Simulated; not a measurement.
# Run report: CH5ClOSi, geometry relaxation (part 2 of 2)

The same run, continued: CH5ClOSi; RKS PBE0-D4/def2-TZVP. The geometry is a transition state displaced along its imaginary mode. The reaction was set up to form O2–H4 and to break Si1–O2 and C3–H4 (atoms counted from 1 in the order of the input); sticks are drawn by distance alone.

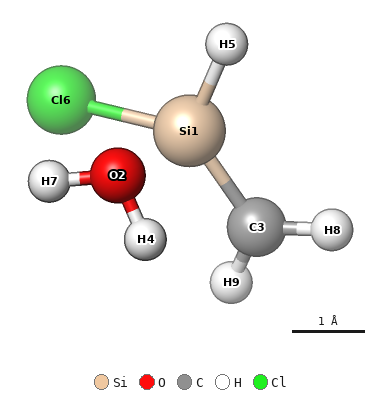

*The geometry at step 7 of the log (ball-and-stick view, seen at a tilt; atoms are numbered from 1 in the order of the input).*

### Trajectory as extended XYZ (Å, eV, eV/Å), 12 frames, from step=1 to step=12
```
9
Properties=species:S:1:pos:R:3:forces:R:3 step=1 energy=-23555.79363
Si   -0.2495    0.6264    0.4935    0.4386  -0.0135   0.7734
O     1.4017   -0.6569    0.1865    6.0524   2.7462  14.3143
C    -0.8715    0.3044   -1.0387   -0.7132  -0.0639  -0.2496
H     1.0834   -0.8429   -0.5251   -5.8978  -3.4547 -13.9050
H     0.6082    1.7617    0.9007   -0.1283  -0.0236  -0.0722
Cl   -0.8454   -0.3816    2.2126    0.0674   0.1231  -0.2706
H     1.3113   -1.4493    0.7478    0.2563   0.4342  -0.1157
H    -0.7867    1.0677   -1.7872   -0.0060   0.2932  -0.3920
H    -1.6516   -0.4294   -1.1901   -0.0694  -0.0409  -0.0826
9
Properties=species:S:1:pos:R:3:forces:R:3 step=2 energy=-23556.97490
Si   -0.2101    0.5832    0.4374   -0.1547   0.0275  -0.0728
O     1.5026   -0.7011    0.3323   -0.0047   0.2215   0.4773
C    -1.0047    0.3948   -1.0675    0.1712  -0.0085   0.5166
H     1.2198   -0.9615   -0.5483   -0.0506  -0.2671  -0.6450
H     0.5896    1.7547    0.8489    0.0008  -0.0688  -0.1027
Cl   -0.8386   -0.4088    2.1362   -0.0567  -0.0217  -0.0140
H     1.4227   -1.4778    0.9050   -0.0181   0.1127  -0.0376
H    -0.9131    1.1732   -1.8133    0.0663   0.0024  -0.0914
H    -1.7683   -0.3567   -1.2308    0.0464   0.0020  -0.0303
9
Properties=species:S:1:pos:R:3:forces:R:3 step=3 energy=-23556.98347
Si   -0.2423    0.5988    0.4911   -0.0227  -0.1396  -0.2892
O     1.4678   -0.6712    0.2919   -0.0302  -0.0648  -0.1009
C    -1.0174    0.3952   -1.0151    0.2062   0.2624  -0.1470
H     1.2435   -0.9368   -0.6224   -0.0186   0.0862   0.2917
H     0.5968    1.7531    0.8627   -0.0306  -0.0352   0.0254
Cl   -0.8856   -0.4012    2.1794    0.0533   0.0663  -0.0956
H     1.3974   -1.4588    0.8485    0.0268   0.0113  -0.0330
H    -0.7942    1.0871   -1.8378   -0.1743  -0.2457   0.3650
H    -1.7660   -0.3662   -1.1984   -0.0099   0.0591  -0.0163
9
Properties=species:S:1:pos:R:3:forces:R:3 step=4 energy=-23556.99719
Si   -0.2281    0.5867    0.4642    0.0068  -0.0471  -0.1627
O     1.4845   -0.6803    0.3055   -0.1084  -0.0266  -0.0038
C    -1.0071    0.3932   -1.0390    0.0788   0.1865  -0.0001
H     1.2321   -0.9770   -0.5877    0.0185   0.0288   0.0657
H     0.5981    1.7449    0.8488   -0.0101  -0.0175  -0.0016
Cl   -0.8729   -0.4100    2.1503    0.0162  -0.0051  -0.0066
H     1.4261   -1.4471    0.8929    0.0167   0.0468  -0.0357
H    -0.8622    1.1438   -1.8178   -0.0246  -0.1774   0.1605
H    -1.7704   -0.3541   -1.2172    0.0060   0.0116  -0.0157
9
Properties=species:S:1:pos:R:3:forces:R:3 step=5 energy=-23556.99883
Si   -0.2269    0.5851    0.4608    0.0296  -0.0363  -0.0821
O     1.4812   -0.6780    0.3075   -0.0733   0.0001   0.0216
C    -1.0100    0.3963   -1.0383    0.0522   0.1077  -0.0009
H     1.2263   -0.9755   -0.5831    0.0148  -0.0026  -0.0084
H     0.5983    1.7427    0.8478   -0.0062  -0.0050  -0.0046
Cl   -0.8658   -0.4154    2.1466   -0.0098  -0.0046   0.0095
H     1.4277   -1.4442    0.8957    0.0091   0.0382  -0.0192
H    -0.8582    1.1400   -1.8185   -0.0209  -0.1062   0.0969
H    -1.7727   -0.3510   -1.2185    0.0046   0.0085  -0.0129
9
Properties=species:S:1:pos:R:3:forces:R:3 step=6 energy=-23556.99947
Si   -0.2184    0.5721    0.4578   -0.0332   0.0357  -0.0741
O     1.4731   -0.6770    0.3068   -0.0353   0.1469   0.0012
C    -1.0125    0.3994   -1.0370    0.0437   0.0594  -0.0190
H     1.2317   -0.9792   -0.5853   -0.0039  -0.0550  -0.0230
H     0.5993    1.7339    0.8454    0.0165  -0.0029   0.0057
Cl   -0.8800   -0.4115    2.1450    0.0212  -0.0256   0.0062
H     1.4473   -1.4362    0.9019   -0.0127  -0.0786   0.0226
H    -0.8601    1.1413   -1.8178   -0.0068  -0.0837   0.0892
H    -1.7804   -0.3428   -1.2171    0.0105   0.0038  -0.0088
9
Properties=species:S:1:pos:R:3:forces:R:3 step=7 energy=-23557.00068
Si   -0.2185    0.5750    0.4571    0.0223   0.0119  -0.0109
O     1.4655   -0.6716    0.3060   -0.0140   0.0698  -0.0068
C    -1.0097    0.3987   -1.0364    0.0045   0.0060  -0.0276
H     1.2231   -0.9800   -0.5841    0.0008  -0.0262  -0.0242
H     0.6025    1.7343    0.8453    0.0022   0.0087   0.0050
Cl   -0.8686   -0.4189    2.1433   -0.0063  -0.0140   0.0233
H     1.4369   -1.4301    0.9031   -0.0053  -0.0405   0.0220
H    -0.8575    1.1393   -1.8149   -0.0054  -0.0196   0.0240
H    -1.7737   -0.3466   -1.2195    0.0012   0.0038  -0.0047
9
Properties=species:S:1:pos:R:3:forces:R:3 step=8 energy=-23557.00095
Si   -0.2165    0.5746    0.4566    0.0252   0.0017   0.0026
O     1.4600   -0.6690    0.3048   -0.0043   0.0240  -0.0050
C    -1.0063    0.3968   -1.0374   -0.0090  -0.0100  -0.0160
H     1.2209   -0.9823   -0.5850   -0.0008  -0.0077  -0.0112
H     0.6034    1.7347    0.8458   -0.0016   0.0078   0.0039
Cl   -0.8653   -0.4210    2.1439   -0.0069  -0.0062   0.0177
H     1.4332   -1.4263    0.9047   -0.0018  -0.0159   0.0117
H    -0.8587    1.1402   -1.8127   -0.0006   0.0057  -0.0017
H    -1.7709   -0.3476   -1.2207   -0.0001   0.0006  -0.0020
9
Properties=species:S:1:pos:R:3:forces:R:3 step=9 energy=-23557.00106
Si   -0.2138    0.5734    0.4561    0.0102  -0.0014   0.0017
O     1.4557   -0.6677    0.3037   -0.0003  -0.0066  -0.0003
C    -1.0033    0.3953   -1.0386   -0.0055  -0.0100  -0.0024
H     1.2185   -0.9843   -0.5860   -0.0017   0.0040  -0.0008
H     0.6036    1.7353    0.8466   -0.0031   0.0034   0.0011
Cl   -0.8633   -0.4213    2.1455   -0.0011  -0.0004   0.0051
H     1.4311   -1.4238    0.9059    0.0003   0.0017   0.0014
H    -0.8610    1.1427   -1.8109    0.0020   0.0095  -0.0058
H    -1.7675   -0.3495   -1.2225   -0.0008  -0.0003   0.0000
9
Properties=species:S:1:pos:R:3:forces:R:3 step=10 energy=-23557.00108
Si   -0.2130    0.5733    0.4568    0.0042  -0.0059  -0.0013
O     1.4546   -0.6675    0.3028    0.0005  -0.0022   0.0046
C    -1.0007    0.3937   -1.0391   -0.0056  -0.0073   0.0013
H     1.2137   -0.9829   -0.5865   -0.0011   0.0002  -0.0035
H     0.6024    1.7361    0.8475    0.0028   0.0061   0.0027
Cl   -0.8630   -0.4212    2.1462   -0.0015   0.0005   0.0043
H     1.4318   -1.4237    0.9050   -0.0005   0.0025  -0.0015
H    -0.8594    1.1419   -1.8108    0.0017   0.0084  -0.0049
H    -1.7664   -0.3497   -1.2220   -0.0004  -0.0023  -0.0017
9
Properties=species:S:1:pos:R:3:forces:R:3 step=11 energy=-23557.00110
Si   -0.2116    0.5729    0.4569   -0.0019  -0.0023  -0.0014
O     1.4528   -0.6675    0.3024    0.0005  -0.0021   0.0020
C    -0.9991    0.3928   -1.0394    0.0005  -0.0023   0.0015
H     1.2109   -0.9819   -0.5871    0.0003   0.0009  -0.0013
H     0.6024    1.7369    0.8481    0.0005   0.0020  -0.0005
Cl   -0.8621   -0.4201    2.1475    0.0003   0.0003   0.0014
H     1.4301   -1.4239    0.9044   -0.0003   0.0012  -0.0008
H    -0.8605    1.1433   -1.8097    0.0007   0.0017   0.0000
H    -1.7630   -0.3524   -1.2231   -0.0007   0.0007  -0.0009
9
Properties=species:S:1:pos:R:3:forces:R:3 step=12 energy=-23557.00110
Si   -0.2115    0.5726    0.4570   -0.0008  -0.0002   0.0013
O     1.4525   -0.6675    0.3029    0.0008  -0.0006  -0.0010
C    -0.9987    0.3921   -1.0395   -0.0008  -0.0005   0.0004
H     1.2121   -0.9806   -0.5876   -0.0001   0.0008   0.0016
H     0.6023    1.7372    0.8476   -0.0008  -0.0011  -0.0013
Cl   -0.8618   -0.4196    2.1483    0.0010   0.0011  -0.0011
H     1.4287   -1.4249    0.9038   -0.0005   0.0000  -0.0003
H    -0.8606    1.1433   -1.8093    0.0004  -0.0001   0.0014
H    -1.7630   -0.3526   -1.2233    0.0008   0.0007  -0.0010
```

This output came from the following input.

### Input
```yaml
crystal:
  periodic: [false, false, false]
  atoms:
    - {symbol: Si, position_ang: [-0.249491, 0.626383, 0.493465]}
    - {symbol: O, position_ang: [1.401700, -0.656904, 0.186509]}
    - {symbol: C, position_ang: [-0.871479, 0.304350, -1.038744]}
    - {symbol: H, position_ang: [1.083425, -0.842903, -0.525143]}
    - {symbol: H, position_ang: [0.608152, 1.761700, 0.900735]}
    - {symbol: Cl, position_ang: [-0.845440, -0.381577, 2.212612]}
    - {symbol: H, position_ang: [1.311277, -1.449301, 0.747768]}
    - {symbol: H, position_ang: [-0.786681, 1.067678, -1.787158]}
    - {symbol: H, position_ang: [-1.651564, -0.429426, -1.190143]}
basis:
  gaussian: {orbitals: def2-TZVP}
hamiltonian: {xc: pbe0, dispersion: d4}
relax: {f_tol: 0.005, max_steps: 200}
```

Launch command:
```bash
dft run in.yaml --threads 4 --pin off --events-out ev --progress --plain --max-ram 9574MiB
```

### Summary

```json
{"quantity": "outcome", "value": "converged"}
{"quantity": "total energy", "value": "−23557.0011 eV"}
{"quantity": "mean-field energy", "value": "−23556.8346 eV"}
{"quantity": "dispersion energy", "value": "−0.1666 eV"}
{"quantity": "SCF solution under orbital rotations", "value": "stable"}
{"quantity": "largest force (length of the vector) at the end", "value": "0.002 eV/Å"}
{"quantity": "dipole moment", "value": "3.45 D"}
{"quantity": "hardware", "value": "4 threads of Arm Neoverse V2, 23 GiB of memory available, shared host"}
{"quantity": "wall time", "value": "30 s (CPU time 1.8 min)"}
{"quantity": "peak memory", "value": "0.37 GiB"}
```
